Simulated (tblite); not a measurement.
## Geometry relaxation of Si₃PH₉O₄ (part 1 of 2)

- system: Si₃PH₉O₄
- method: GFN2-xTB geometry optimisation, gas phase (tblite 0.8.0)

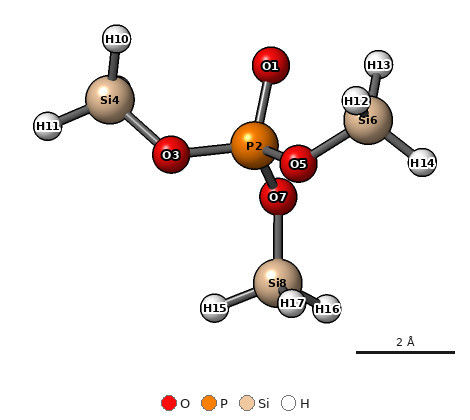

Fig. 1: The input geometry (ball-and-stick view, seen at a tilt; atoms are numbered from 1 in the order of the input). Bond lengths as drawn: H–Si 1.40 to 1.44 Å, O–P 1.72 to 1.74 Å and O–Si 1.77 to 1.78 Å.

The input:
```
{"job": {"kind": "relax", "xc": "GFN2-xTB", "basis": "xTB"}, "charge": 0, "multiplicity": 1}
O      0.917988    -2.465072     1.145487
P      1.175314    -0.933067     0.397069
O      2.273974     0.005190     1.356487
Si     3.353644    -0.651686     2.592656
O     -0.361714    -0.122767     0.278191
Si    -1.959925    -0.904402     0.361611
O      1.835290    -1.168916    -1.174608
Si     2.107072     0.114631    -2.356404
H      4.118183    -1.689678     2.033690
H      2.584145    -1.143000     3.683796
H      4.209362     0.369352     3.056230
H     -2.714624    -0.279246     1.367048
H     -1.787505    -2.275570     0.664527
H     -2.578735    -0.751836    -0.891244
H      3.387343     0.726168    -2.144663
H      2.041481    -0.435253    -3.680254
H      1.108599     1.111067    -2.210135
```

The first line tells a small driver script what to run in tblite; the rest is the geometry in Å.

Run on 1 CPU thread, shared host.

Launched with:
```bash
OMP_NUM_THREADS=1 python <driver script> task.json out
```

Output:
```
step      E/eV     max force
  0    -783.28933    7.707
  1    -785.02642    4.154
  2    -784.92145   16.729
  3    -785.91131    1.428
  4    -786.04825    0.929
  5    -786.20244    0.968
  6    -786.33162    1.440
  7    -786.56821    1.290
  8    -786.66080    0.933
  9    -786.77387    0.817
 10    -786.85613    1.227
 11    -786.90908    0.998
 12    -786.93805    0.369
 13    -786.95228    0.317
 14    -786.96530    0.536
 15    -786.97563    0.526
 16    -786.98266    0.285
 17    -786.98944    0.265
 18    -786.99583    0.301
 19    -786.99959    0.211
 20    -787.00129    0.100
 21    -787.00240    0.112
 22    -787.00383    0.198
 23    -787.00573    0.228
 24    -787.00745    0.153
 25    -787.00877    0.104
 26    -787.01031    0.197
 27    -787.01279    0.325
 28    -787.01634    0.376
 29    -787.01980    0.280
 30    -787.02218    0.099
 31    -787.02408    0.194
 32    -787.02692    0.399
 33    -787.03224    0.577
 34    -787.03980    0.566
 35    -787.04680    0.298
 36    -787.05164    0.137
 37    -787.05513    0.259
 38    -787.05865    0.362
 39    -787.06159    0.305
 40    -787.06370    0.137
 41    -787.06478    0.064
 42    -787.06544    0.086
 43    -787.06589    0.097
 44    -787.06660    0.066
 45    -787.06701    0.046
 46    -787.06734    0.048
 47    -787.06760    0.058
 48    -787.06786    0.042
 49    -787.06806    0.031
 50    -787.06821    0.032
 51    -787.06841    0.042
 52    -787.06872    0.051
 53    -787.06916    0.060
 54    -787.06969    0.058
 55    -787.07018    0.058
 56    -787.07058    0.069
 57    -787.07090    0.054
 58    -787.07122    0.043
 59    -787.07160    0.059
 60    -787.07212    0.087
 61    -787.07277    0.089
 62    -787.07336    0.061
 63    -787.07372    0.037
 64    -787.07392    0.034
 65    -787.07410    0.042
 66    -787.07433    0.046
 67    -787.07464    0.040
 68    -787.07501    0.046
 69    -787.07543    0.061
 70    -787.07588    0.050
 71    -787.07629    0.051
 72    -787.07659    0.038
 73    -787.07685    0.039
 74    -787.07723    0.058
 75    -787.07782    0.078
 76    -787.07857    0.079
 77    -787.07934    0.071
 78    -787.08011    0.074
 79    -787.08077    0.100
 80    -787.08168    0.111
 81    -787.08244    0.078
 82    -787.08316    0.068
 83    -787.08382    0.071
 84    -787.08451    0.065
 85    -787.08502    0.044
 86    -787.08527    0.046
 87    -787.08544    0.029
 88    -787.08559    0.027
 89    -787.08592    0.048
 90    -787.08616    0.047
 91    -787.08646    0.035
 92    -787.08667    0.033
 93    -787.08686    0.030
 94    -787.08701    0.034
 95    -787.08720    0.046
 96    -787.08748    0.061
 97    -787.08786    0.065
 98    -787.08822    0.050
 99    -787.08848    0.031
100    -787.08865    0.026
101    -787.08882    0.030
102    -787.08902    0.040
103    -787.08925    0.035
104    -787.08946    0.027
105    -787.08962    0.024
106    -787.08974    0.030
107    -787.08984    0.033
108    -787.08992    0.027
109    -787.08999    0.014
110    -787.09004    0.017
111    -787.09008    0.017
112    -787.09013    0.018
113    -787.09018    0.018
114    -787.09022    0.013
115    -787.09025    0.012
116    -787.09028    0.015
117    -787.09032    0.020
118    -787.09039    0.024
119    -787.09051    0.025
120    -787.09064    0.033
121    -787.09079    0.046
122    -787.09097    0.060
123    -787.09132    0.072
124    -787.09199    0.078
125    -787.09297    0.100
126    -787.09392    0.094
127    -787.09458    0.095
128    -787.09405    0.152
129    -787.09535    0.058
130    -787.09577    0.054
131    -787.09713    0.115
132    -787.09832    0.093
133    -787.09972    0.102
134    -787.10062    0.067
135    -787.10154    0.078
136    -787.10256    0.080
137    -787.10342    0.077
138    -787.10407    0.061
139    -787.10482    0.081
140    -787.10545    0.066
141    -787.10591    0.076
142    -787.10618    0.043
143    -787.10639    0.046
144    -787.10668    0.037
145    -787.10698    0.051
146    -787.10742    0.051
147    -787.10779    0.062
148    -787.10811    0.054
149    -787.10842    0.050
150    -787.10867    0.036
151    -787.10883    0.028
152    -787.10894    0.029
153    -787.10907    0.030
154    -787.10920    0.032
155    -787.10934    0.021
156    -787.10946    0.024
157    -787.10960    0.024
158    -787.10980    0.040
159    -787.11009    0.049
160    -787.11045    0.054
161    -787.11080    0.054
162    -787.11109    0.038
163    -787.11138    0.045
164    -787.11168    0.045
165    -787.11200    0.037
166    -787.11230    0.035
167    -787.11256    0.034
168    -787.11279    0.048
169    -787.11305    0.047
170    -787.11327    0.037
171    -787.11342    0.025
172    -787.11351    0.028
173    -787.11361    0.035
174    -787.11377    0.043
175    -787.11402    0.046
176    -787.11430    0.045
177    -787.11452    0.039
178    -787.11471    0.043
179    -787.11493    0.037
180    -787.11521    0.040
181    -787.11551    0.054
182    -787.11579    0.042
183    -787.11612    0.054
184    -787.11658    0.056
185    -787.11737    0.067
186    -787.11818    0.071
187    -787.11881    0.063
188    -787.11865    0.114
189    -787.11963    0.049
190    -787.12000    0.051
191    -787.12139    0.049
192    -787.12169    0.048
193    -787.12193    0.037
194    -787.12207    0.029
195    -787.12221    0.034
196    -787.12235    0.021
197    -787.12245    0.019
198    -787.12254    0.017
199    -787.12262    0.019
200    -787.12268    0.014
201    -787.12268    0.014
202    -787.12312    0.009
203    -787.12329    0.046
204    -787.12349    0.012
205    -787.12368    0.010
206    -787.12350    0.058
207    -787.12381    0.013
208    -787.12386    0.010
209    -787.12391    0.016
210    -787.12393    0.011
211    -787.12395    0.007
```

Trajectory as extended XYZ (Å, eV, eV/Å), 13 of the 28 frames kept, from step=0 to step=211:
```
17
Properties=species:S:1:pos:R:3:forces:R:3 step=0 energy=-783.28933
O     0.9180   -2.4651    1.1455    1.2630   6.8280  -3.3440
P     1.1753   -0.9331    0.3971   -1.1210  -5.4340   2.7290
O     2.2740    0.0052    1.3565   -1.1480  -1.8470  -1.1300
Si    3.3536   -0.6517    2.5927   -2.0840   0.2860  -1.5360
O    -0.3617   -0.1228    0.2782    1.7760  -1.7980   0.0430
Si   -1.9599   -0.9044    0.3616    2.8600   0.3050   0.0500
O     1.8353   -1.1689   -1.1746   -1.0420   2.5760   1.7410
Si    2.1071    0.1146   -2.3564   -0.1900  -1.4600   1.4890
H     4.1182   -1.6897    2.0337    0.6580  -0.9080  -0.6910
H     2.5841   -1.1430    3.6838   -0.6190  -0.1980   0.5470
H     4.2094    0.3694    3.0562    0.4510   1.2040   0.0110
H    -2.7146   -0.2792    1.3670   -0.4350   0.9000   1.0100
H    -1.7875   -2.2756    0.6645    0.2060  -0.8720   0.1830
H    -2.5787   -0.7518   -0.8912   -0.3290   0.3660  -1.3170
H     3.3873    0.7262   -2.1447    0.6110   0.0560   0.2810
H     2.0415   -0.4353   -3.6803   -0.0780  -0.6110  -0.2590
H     1.1086    1.1111   -2.2101   -0.7790   0.6060   0.1920
17
Properties=species:S:1:pos:R:3:forces:R:3 step=16 energy=-786.98266
O     1.0789   -2.4501    0.8622   -0.0010  -0.2740   0.0780
P     1.1633   -1.0660    0.4441   -0.0120  -0.0910   0.0630
O     2.0680   -0.1493    1.3494    0.0310   0.0730  -0.1330
Si    3.1663   -0.6915    2.4443   -0.0520   0.0800  -0.0160
O    -0.2042   -0.2888    0.4393    0.0750   0.0840  -0.0660
Si   -1.7209   -0.9125    0.3822    0.0510   0.0560   0.0050
O     1.7399   -0.8973   -1.0013   -0.0700  -0.0210   0.0720
Si    2.0317    0.1790   -2.1895    0.0230  -0.0890   0.0070
H     4.0313   -1.7228    1.8790   -0.0140  -0.0240  -0.0020
H     2.4130   -1.1564    3.6035    0.0360  -0.0580   0.0640
H     3.8754    0.5641    2.6648   -0.0050   0.0600  -0.0060
H    -2.3657   -0.1008    1.4076   -0.0560   0.0320   0.0590
H    -1.7074   -2.3373    0.6695   -0.0650  -0.0450   0.0100
H    -2.2203   -0.6236   -0.9633    0.0510   0.0030  -0.0530
H     3.3958    0.6439   -1.9728    0.0570   0.1580   0.0470
H     1.9461   -0.7119   -3.3361   -0.0440  -0.0460  -0.1540
H     1.0190    1.2272   -2.2032   -0.0050   0.1010   0.0260
17
Properties=species:S:1:pos:R:3:forces:R:3 step=32 energy=-787.02692
O     1.1010   -2.5243    0.8977   -0.0260  -0.3810   0.1160
P     1.1801   -1.1600    0.4272    0.0300   0.2270  -0.1660
O     2.1332   -0.2090    1.2403    0.0130   0.0110   0.0600
Si    3.1792   -0.6659    2.4201    0.0110   0.0990   0.0420
O    -0.1673   -0.3523    0.4539   -0.0580   0.0100   0.0710
Si   -1.7126   -0.8910    0.3672   -0.0270   0.0750  -0.0200
O     1.6762   -1.0228   -1.0564    0.0050  -0.0080  -0.0290
Si    2.0054    0.1546   -2.1423    0.0550   0.0070  -0.0670
H     4.0782   -1.6971    1.9049    0.0190   0.0410   0.0280
H     2.4658   -1.1272    3.6134   -0.0230  -0.0260  -0.0850
H     3.7810    0.6490    2.6339    0.0460  -0.0300  -0.0390
H    -2.3449   -0.0466    1.3812    0.0100   0.0230  -0.0260
H    -1.8487   -2.3092    0.6880    0.0310   0.0440  -0.0610
H    -2.1175   -0.5673   -1.0066   -0.0090  -0.0610   0.0470
H     3.3397    0.6936   -1.8688   -0.0170  -0.0350   0.0580
H     1.9435   -0.6510   -3.3604   -0.0060   0.0240   0.0230
H     1.0175    1.2323   -2.1140   -0.0540  -0.0200   0.0480
17
Properties=species:S:1:pos:R:3:forces:R:3 step=56 energy=-787.07058
O     1.1293   -2.6921    0.8847    0.0180   0.0640  -0.0180
P     1.1920   -1.3256    0.4005   -0.0300  -0.0210   0.0160
O     2.2448   -0.3755    1.0849   -0.0160  -0.0020  -0.0040
Si    3.2359   -0.6067    2.3665   -0.0070  -0.0230  -0.0160
O    -0.1214   -0.4768    0.5981    0.0000   0.0170   0.0230
Si   -1.6925   -0.8273    0.3133    0.0270  -0.0070   0.0030
O     1.5205   -1.1810   -1.1295   -0.0070   0.0030  -0.0020
Si    1.9192    0.1419   -2.0147    0.0080   0.0100  -0.0160
H     4.2822   -1.5610    2.0010   -0.0050  -0.0120  -0.0040
H     2.4679   -1.0674    3.5196    0.0130   0.0000   0.0300
H     3.7243    0.7641    2.4891    0.0040   0.0140   0.0030
H    -2.3046    0.1421    1.2205    0.0090  -0.0130  -0.0150
H    -1.9890   -2.2192    0.6384   -0.0160   0.0220  -0.0120
H    -1.9603   -0.5348   -1.0992    0.0160  -0.0240   0.0010
H     3.2212    0.6460   -1.5791    0.0000   0.0030   0.0110
H     1.9425   -0.5052   -3.3207   -0.0080  -0.0050  -0.0230
H     0.8978    1.1846   -1.8937   -0.0070  -0.0270   0.0230
17
Properties=species:S:1:pos:R:3:forces:R:3 step=72 energy=-787.07659
O     1.1027   -2.6773    0.9130    0.0080  -0.0020  -0.0060
P     1.1723   -1.3106    0.4329    0.0190  -0.0170   0.0040
O     2.2565   -0.3833    1.0959   -0.0020   0.0230   0.0120
Si    3.2636   -0.6232    2.3639    0.0100   0.0150  -0.0030
O    -0.1244   -0.4452    0.6708    0.0130  -0.0020   0.0050
Si   -1.6640   -0.8264    0.2735    0.0100  -0.0120  -0.0150
O     1.4609   -1.1686   -1.1068    0.0230   0.0260   0.0060
Si    1.8695    0.1525   -1.9924    0.0060   0.0010  -0.0040
H     4.2822   -1.6005    1.9847    0.0050  -0.0200  -0.0060
H     2.5251   -1.0540    3.5491   -0.0030   0.0020  -0.0130
H     3.7773    0.7418    2.4627    0.0030  -0.0070   0.0000
H    -2.3380    0.1710    1.0983   -0.0120   0.0190  -0.0140
H    -1.9707   -2.2065    0.6286   -0.0290  -0.0200   0.0130
H    -1.8200   -0.6181   -1.1689   -0.0210   0.0150  -0.0190
H     3.1766    0.6461   -1.5578   -0.0210   0.0130   0.0090
H     1.8992   -0.4803   -3.3070   -0.0260  -0.0150   0.0180
H     0.8415    1.1884   -1.8611    0.0170  -0.0180   0.0110
```
